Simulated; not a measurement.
# Unstable phonons of AgI

AgI, hexagonal, space group P6₃/mmc (No. 194), a = 4.419 Å and c = 6.411 Å. The phonons were computed with PBEsol from force constants that density-functional perturbation theory gave on 3 × 3 × 2 wavevectors (a plane-wave cutoff of 420 eV and 6 × 6 × 4 k-points), at the computed lattice constants.

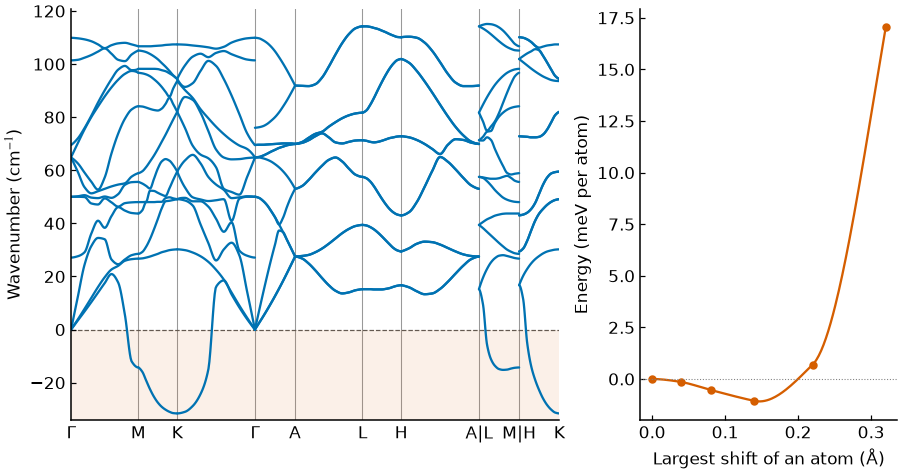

Imaginary frequencies are drawn below zero, as usual. One branch dips below zero; the softest mode has 31.6i cm⁻¹, at K. In the harmonic approximation the energy therefore falls when the atoms are displaced along that mode, so this structure of AgI isn't a minimum of the energy with PBEsol. In it Ag has 68 % of the kinetic energy. The right-hand panel shows the energy as the atoms are moved along this pattern in the fixed cell: it falls to −1.1 meV per atom at a shift of about 0.14 Å and then rises again, one side of a double well. Interpolated over the whole Brillouin zone, roughly 4 % of the modes are imaginary. Vibrations at finite temperature, which this calculation leaves out, can still hold such a structure together.

The structure was drawn up for calculations; no measured crystal of this kind stands behind it.

Run time: 5.3 min on 4 threads of Arm Neoverse V2, shared host (DFPT phonons, PBEsol, AgI, 4 atoms, k-mesh 6×6×4, cutoff 420 eV, q-mesh 3×3×2).
